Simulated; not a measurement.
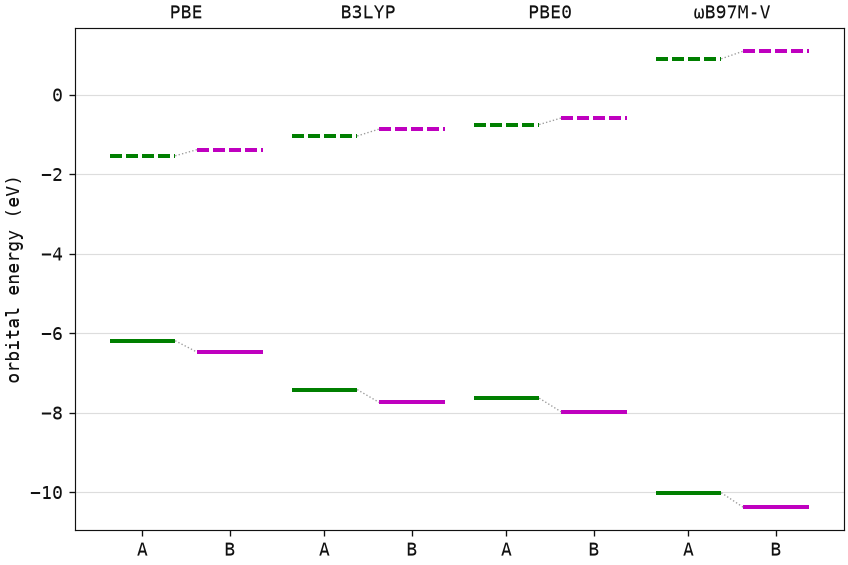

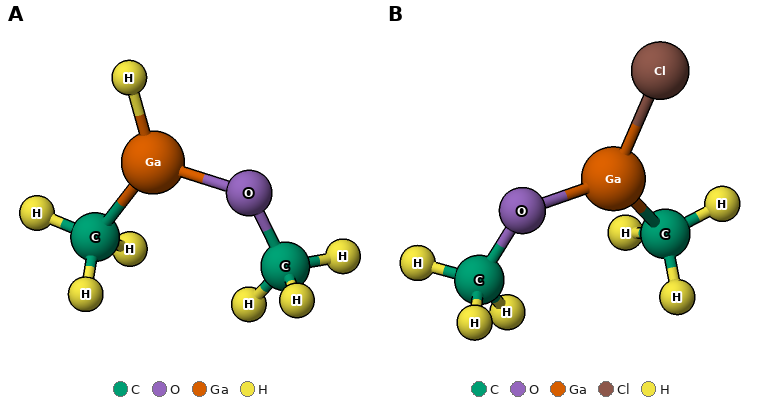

One change: A, C₂H₇GaO (SMILES C[O][GaH][CH3]), becomes B, C₂H₆ClGaO (SMILES C[O][Ga]([CH3])[Cl]). H on Ga is replaced by Cl. HOMO (solid) and LUMO (dashed) computed in def2-TZVPP at PBE0-D4/def2-TZVP geometries, both minima by their frequencies, gas phase. Empty levels above zero depend strongly on the basis.

**What does the change do to HOMO and LUMO?**

PBE: the HOMO falls by 0.29 eV, the LUMO rises by 0.16 eV, and the separation goes from 4.65 to 5.09 eV. B3LYP: the HOMO falls by 0.32 eV, the LUMO rises by 0.17 eV, and the separation goes from 6.38 to 6.87 eV. PBE0: the HOMO falls by 0.34 eV, the LUMO rises by 0.16 eV, and the separation goes from 6.88 to 7.39 eV. ωB97M-V: the HOMO falls by 0.36 eV, the LUMO rises by 0.19 eV, and the separation goes from 10.92 to 11.47 eV.

**Do the functionals agree on the effect?**

They agree on the direction for both levels; the HOMO shift lies between −0.36 and −0.29 eV and the LUMO shift between 0.16 and 0.19 eV, while the separations themselves differ by up to 6.4 eV between functionals.

Note: one conformer of each flexible molecule.
